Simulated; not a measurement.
# La on Ir(111): the work function

The potential energy of an electron, averaged over planes parallel to the surface, for a clean slab of Ir(111) and one with La on its upper face (PBE). Zero is each slab's Fermi level.

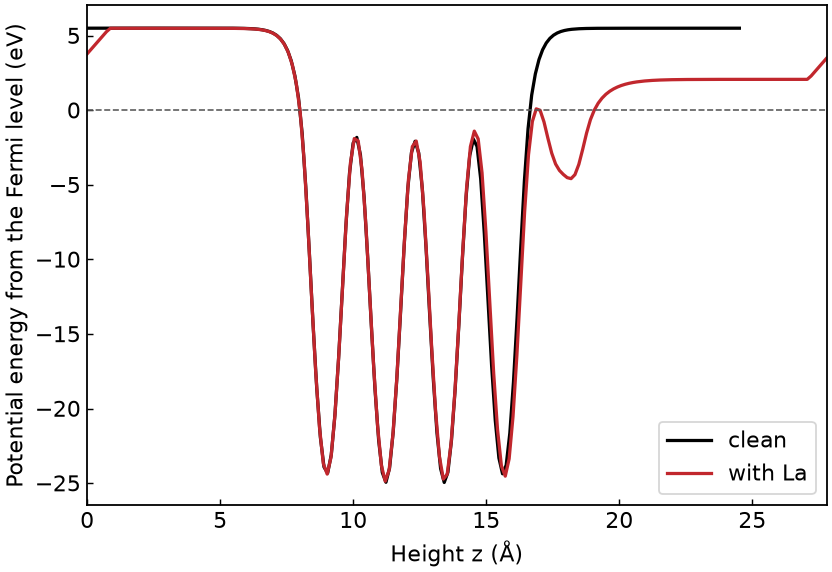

There is one La atom to 25.5 Å² of surface. La lowers the work function of the covered face from 5.50 to 2.07 eV; the bare lower face of the same slab stays at 5.49 eV. A drop means that the layer carries a dipole with its positive end outwards, of 0.48 e Å for each adsorbate. The slopes at the cell's edges are the counter-step of the dipole correction.

Values given without a source come from calculations.

Wall times of the underlying runs (PBE, cutoff 420 eV), all on 4 threads of Arm Neoverse V2, shared host:

| run | formula | atoms | k-mesh | wall time |
| --- | --- | --- | --- | --- |
| relaxation of atoms | Ir | 4 | 13×13×1 | 8.4 s |
| relaxation of atoms and DOS | LaIr16 | 17 | 7×7×1 | 4.9 min |
